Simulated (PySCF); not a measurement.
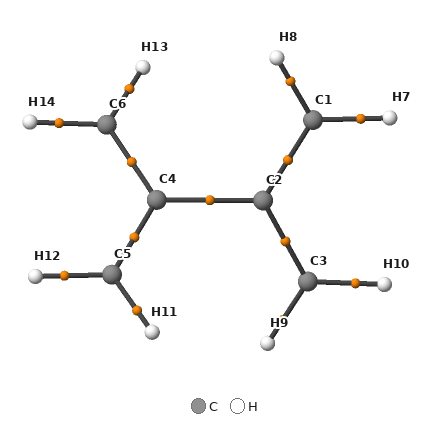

C$_{6}$H$_{8}$, triplet, SMILES `[CH2]C(=C)C([CH2])=C`. Molecular graph of the electron density (QTAIM): bond paths, bond critical points (orange), ring points (yellow, if any); weak paths are dashed.

Level of theory: HF/cc-pVDZ (PySCF), at a geometry from GFN2-xTB. No frequency check shows the geometry to be a minimum. The stability of the open-shell solution wasn't checked. GFN2-xTB doesn't know the spin state, so this open-shell geometry is rough.

Cartesian coordinates (Å):

```
C1       1.4079    1.0916    0.5161
C2       0.7452   -0.0001    0.0000
C3       1.4079   -1.0916   -0.5162
C4      -0.7452    0.0001    0.0000
C5      -1.4079   -1.0916    0.5161
C6      -1.4079    1.0916   -0.5162
H7       2.4825    1.1248    0.5410
H8       0.8735    1.9284    0.9269
H9       0.8736   -1.9284   -0.9269
H10      2.4826   -1.1247   -0.5410
H11     -0.8735   -1.9284    0.9269
H12     -2.4825   -1.1248    0.5410
H13     -0.8736    1.9284   -0.9269
H14     -2.4826    1.1247   -0.5410
```

Q: How many critical points of each kind are there, and does the count close?

A: 14 nuclei, 13 bond, 0 ring and 0 cage critical points: 14 − 13 + 0 − 0 = 1, as the Poincaré–Hopf relation requires.

Q: Give the properties at the bond critical points.

A:
```tsv
bond	length (Å)	ρ (a.u.)	∇²ρ (a.u.)	ε	H (a.u.)
C2–C3 (4 alike)	1.377	0.321	−0.88	0.26	−0.320
C1–H8 (4 alike)	1.075	0.289	−1.12	0.04	−0.323
C1–H7 (4 alike)	1.075	0.288	−1.10	0.04	−0.320
C2–C4	1.490	0.272	−0.72	0.04	−0.236
```

Q: What kind of interaction is C2–C4?

A: Shared-shell (covalent): ρ = 0.272, ∇²ρ = −0.72, H = −0.236 a.u.

Cost of the run: 1.8 s on 1 thread of Intel(R) Xeon(R) 6975P-C (Granite Rapids), on a shared host, peak memory 0.42 GiB.
